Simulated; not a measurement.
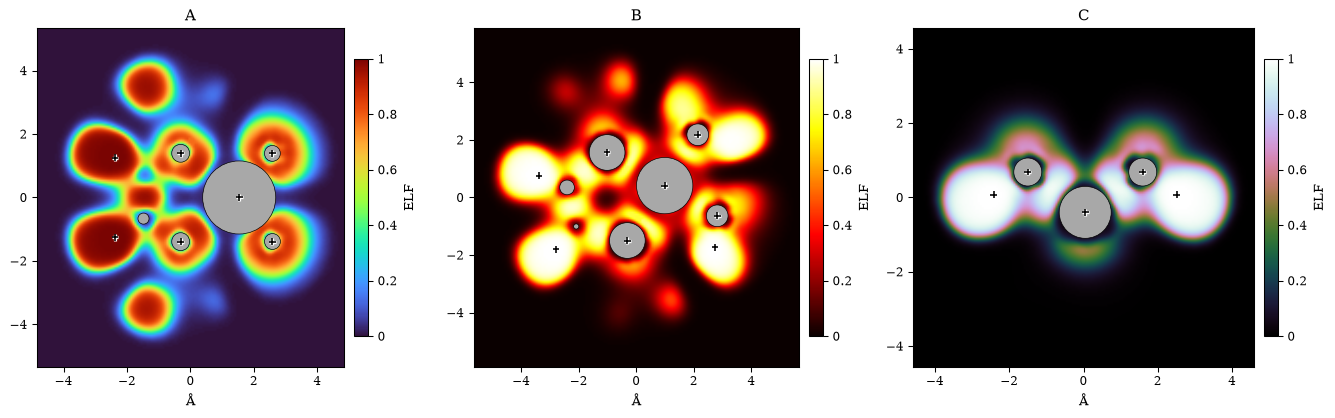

The ELF of 3 systems, each on a plane through atoms (crosses mark nuclei in the plane; grey discs cover the cores).

These are results of an electronic-structure code, RKS PBE0-D4/def2-TZVP, not measurements.

System 1: C4H10F4O2Ti (TiF4(dme)), the plane of atoms O4, Ti1 and F21. Geometry: PBE0-D4/def2-SVP.

```yaml
atoms:
  - { symbol: Ti, position_ang: [-1.2925, -1.2832, -0.0034] }
  - { symbol: F, position_ang: [-0.8987, -0.9921, 1.7146] }
  - { symbol: F, position_ang: [-0.9948, -0.8890, -1.7198] }
  - { symbol: O, position_ang: [0.9981, -0.9724, -0.0493] }
  - { symbol: C, position_ang: [1.6848, -1.4801, -1.1770] }
  - { symbol: C, position_ang: [1.3282, 0.3517, 0.3304] }
  - { symbol: C, position_ang: [0.3672, 1.3258, -0.3210] }
  - { symbol: O, position_ang: [-0.9622, 1.0055, 0.0480] }
  - { symbol: C, position_ang: [-1.4733, 1.6937, 1.1732] }
  - { symbol: H, position_ang: [2.7662, -1.5183, -0.9665] }
  - { symbol: H, position_ang: [1.4906, -0.8800, -2.0796] }
  - { symbol: H, position_ang: [1.3082, -2.4968, -1.3422] }
  - { symbol: H, position_ang: [1.2407, 0.3915, 1.4261] }
  - { symbol: H, position_ang: [2.3713, 0.5797, 0.0533] }
  - { symbol: H, position_ang: [0.6033, 2.3648, -0.0353] }
  - { symbol: H, position_ang: [0.4138, 1.2459, -1.4171] }
  - { symbol: H, position_ang: [-1.5020, 2.7758, 0.9648] }
  - { symbol: H, position_ang: [-0.8813, 1.4932, 2.0799] }
  - { symbol: H, position_ang: [-2.4938, 1.3241, 1.3300] }
  - { symbol: F, position_ang: [-3.0123, -1.0348, 0.0829] }
  - { symbol: F, position_ang: [-1.0615, -3.0051, -0.0921] }
```

System 2: C8H22P2Pt (Pt(dmpe)Me2), the plane of atoms P2, Pt1 and C30. Geometry: PBE-D4/def2-SVP; core potentials replace the inner electrons of Pt.

```xyz
33

Pt   -0.8703   -0.8783   -0.0123
P     1.4335   -0.7909   -0.0969
C     2.3266   -1.2740    1.4454
C     2.3743   -1.6932   -1.3999
C     1.9514    0.9942   -0.3548
C     0.9988    1.9382    0.3909
P    -0.7811    1.4250    0.0943
C    -1.2360    2.3370   -1.4455
C    -1.7144    2.3436    1.3906
H     3.4246   -1.1392    1.3575
H     2.0991   -2.3361    1.6637
H     1.9426   -0.6684    2.2898
H     3.4660   -1.5049   -1.3398
H     1.9958   -1.3856   -2.3942
H     2.1813   -2.7780   -1.2832
H     1.8971    1.1740   -1.4503
H     3.0092    1.1487   -0.0522
H     1.1597    3.0002    0.1067
H     1.1607    1.8669    1.4883
H    -1.1042    3.4339   -1.3416
H    -0.6151    1.9641   -2.2837
H    -2.2939    2.1113   -1.6860
H    -1.5347    3.4375    1.3491
H    -2.7943    2.1409    1.2474
H    -1.4248    1.9544    2.3863
C    -2.9742   -0.9190    0.1274
H    -3.2666   -0.8227    1.1982
H    -3.3935   -1.8752   -0.2475
H    -3.4689   -0.0913   -0.4289
C    -0.9542   -2.9780   -0.1508
H    -1.3629   -3.2511   -1.1495
H    -1.6515   -3.3835    0.6134
H     0.0200   -3.5002   -0.0319
```

System 3: C3H11SbSi (SbH2(SiMe3)), the plane of atoms Si4, C6 and H11. Geometry: B3LYP-D4/def2-SVP; core potentials replace the inner electrons of Sb.

| atom | x (Å) | y (Å) | z (Å) |
| --- | --- | --- | --- |
| Sb | 1.1088 | 1.9194 | 1.4716 |
| H | 2.5091 | 1.8489 | 0.4659 |
| H | 0.3818 | 3.0985 | 0.4429 |
| Si | -0.0154 | -0.0226 | 0.1293 |
| C | 0.9120 | -1.6202 | 0.5340 |
| C | -1.8096 | -0.1596 | 0.7115 |
| C | 0.0337 | 0.2969 | -1.7318 |
| H | 0.4383 | -2.4791 | 0.0281 |
| H | 0.9102 | -1.8231 | 1.6171 |
| H | 1.9610 | -1.5685 | 0.2003 |
| H | -1.8653 | -0.3395 | 1.7972 |
| H | -2.3731 | 0.7616 | 0.4914 |
| H | -2.3186 | -0.9963 | 0.2028 |
| H | -0.4999 | 1.2258 | -1.9889 |
| H | 1.0703 | 0.3927 | -2.0920 |
| H | -0.4435 | -0.5347 | -2.2793 |

Match each panel to its system.

Answer. Panel A is system 1, C4H10F4O2Ti: the plane holds Ti, O, H and F. Ti–F (1.74 Å): the ELF peaks at about 0.85 in the valence shell of F, 0.5 Å from its nucleus, and drops to about 0.20 between the two atoms. Panel B is system 2, C8H22P2Pt: the plane holds Pt, P, H and C. C–Pt (2.11 Å): the ELF peaks at about 0.90 in the valence shell of C, 0.7 Å from its nucleus, and is about 0.40 at the midpoint. Panel C is system 3, C3H11SbSi: the plane holds Si, C and H. C–Si (1.89 Å): the ELF peaks at about 0.95 between the atoms, as expected for a covalent bond.

Cost: 3 timed runs behind this (PBE0-D4/def2-TZVP single point; inputs of 16 to 33 atoms) took 8.5 to 24 s of wall time each, on 4 to 6 threads of Intel Xeon at 2.5 GHz or Intel Xeon at 2.7 GHz. Launch command of the longest: `dft run in.yaml --threads 6 --pin off --events-out ev --progress --plain --max-ram 7833MiB`. The hosts were shared with other jobs. The program was a development build.
